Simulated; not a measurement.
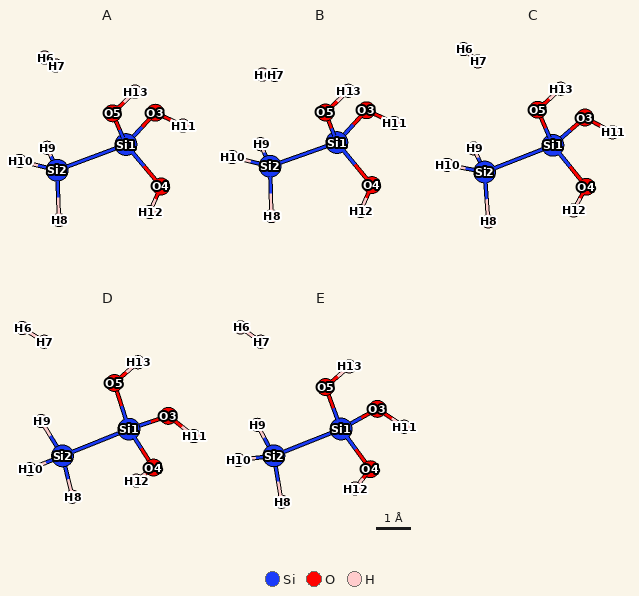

5 geometries from one relaxation of Si₂H₈O₃, in shuffled order. Style: ball-and-stick. Shown at a tilt.

The run was meant to prepare an end point of a later path (reaction) calculation, from a guessed geometry; whether the relaxed structure still is that end point isn't judged here.

Theory: RKS CAM-B3LYP/def2-SVP. Set-up: no spin polarisation; force threshold 0.03 eV/Å; at most 50 steps.

Q: Order the frames from highest to lowest energy.

A: B, A, C, E, D. They are steps 0, 3, 6, 10, 19, at +0.282 eV, +0.079 eV, +0.056 eV, +0.021 eV relative to the last. The largest move after the best rigid fit is that of H6, 1.72 Å. By element the largest moves are H 1.72 Å, O 0.84 Å, Si 0.40 Å. Near-neighbour distances that change, for instance: Si1–Si2 2.258 → 2.332 Å, H6–H7 0.703 → 0.765 Å, Si2–H8 1.496 → 1.492 Å. Among other motions, groups turn about Si1–Si2 by about 55°. After 19 geometry steps the energy has fallen by 0.282 eV. The largest force component goes from 2 to 0.015 eV/Å. The run took 63 s on 4 threads of Arm Neoverse N1, on a shared host, peak memory 0.36 GiB.

Limits of the set-up: the start holds two separate molecules, 2.4 Å apart at their closest, whose relative position is a soft coordinate and is computed without a dispersion correction.
